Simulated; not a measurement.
# Ligand exchange: BH(CH3)Cl + C2H10GeSi → BH(CH3)(SiH3) + C2H7ClGe

Species: BH(CH3)Cl, singlet; C2H10GeSi `C[CH2][GeH2][SiH3]`, singlet; BH(CH3)(SiH3), singlet; C2H7ClGe `C[CH2][GeH2][Cl]`, singlet. The partners trade Cl for SiH3: B–Cl and Ge–SiH3 bonds give way to B–SiH3 and Ge–Cl.

Shapes, held fixed at every level: PBE0-D4/def2-TZVP. Flexible molecules stand in one conformer, not always the lowest. Programs: an electronic-structure code. Electronic energies: no zero-point or thermal term.

```json
{"level": "HF/def2-TZVPP", "kind": "Hartree–Fock", "ΔE (kJ/mol)": "+41.8", "less CCSD(T)/def2-TZVPP": "-18.2"}
{"level": "PBE-D4/def2-TZVPP", "kind": "GGA", "ΔE (kJ/mol)": "+62.8", "less CCSD(T)/def2-TZVPP": "+2.8"}
{"level": "PBE0-D4/def2-TZVPP", "kind": "global hybrid", "ΔE (kJ/mol)": "+60.1", "less CCSD(T)/def2-TZVPP": "+0.1"}
{"level": "wB97M-V/def2-TZVPP", "kind": "range-separated hybrid", "ΔE (kJ/mol)": "+57.7", "less CCSD(T)/def2-TZVPP": "-2.3"}
{"level": "B2PLYP/def2-TZVPP", "kind": "double hybrid", "ΔE (kJ/mol)": "+57.9", "less CCSD(T)/def2-TZVPP": "-2.1"}
{"level": "MP2/def2-TZVPP", "kind": "perturbation theory", "ΔE (kJ/mol)": "+62.7", "less CCSD(T)/def2-TZVPP": "+2.7"}
{"level": "CCSD/def2-TZVPP", "kind": "coupled cluster or CI", "ΔE (kJ/mol)": "+57.2", "less CCSD(T)/def2-TZVPP": "-2.8"}
{"level": "CCSD(T)/def2-TZVPP", "kind": "coupled cluster or CI", "ΔE (kJ/mol)": "+60.0", "less CCSD(T)/def2-TZVPP": "0.0"}
```

The highest level, CCSD(T)/def2-TZVPP, gives ΔE = +60.0 kJ/mol; the levels span +41.8 to +62.8. The column of differences is taken from that level and isn't an error. No measured value is set beside it here. Relativity is left out for Ge unless named. Correlated rows may include outer-core shells of Ge, which these sets cover unevenly.

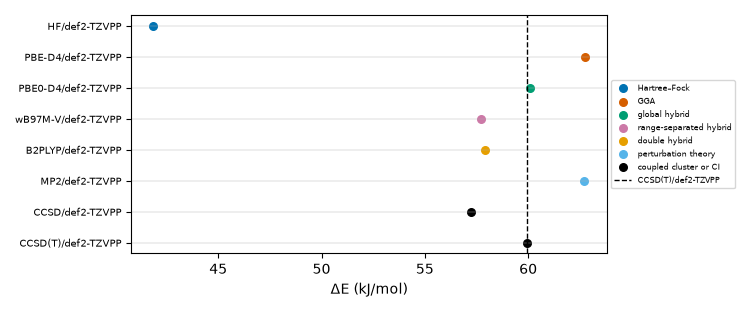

The values of the table, level by level.

Time and hardware: 23 timed runs behind this (inputs of 7 to 14 atoms) took 1.8 s to 2.5 min of wall time each (median 4.6 s), on 2 to 4 threads of AMD EPYC 7R13 (where recorded), plus one NVIDIA H100 GPU for 5 of the runs. Among them: PBE-D4/def2-TZVPP single point (4 runs, 7 to 14 atoms), 1.8 to 2.7 s each on 2 to 4 threads, plus one NVIDIA H100 GPU for one of the runs; PBE0-D4/def2-TZVP vibrational analysis (3 runs, 7 to 11 atoms), 52 s to 2.3 min each on 2 to 4 threads. Each time covers all that its run computed. Some hosts and some GPUs were shared with other jobs. The program was a development build.
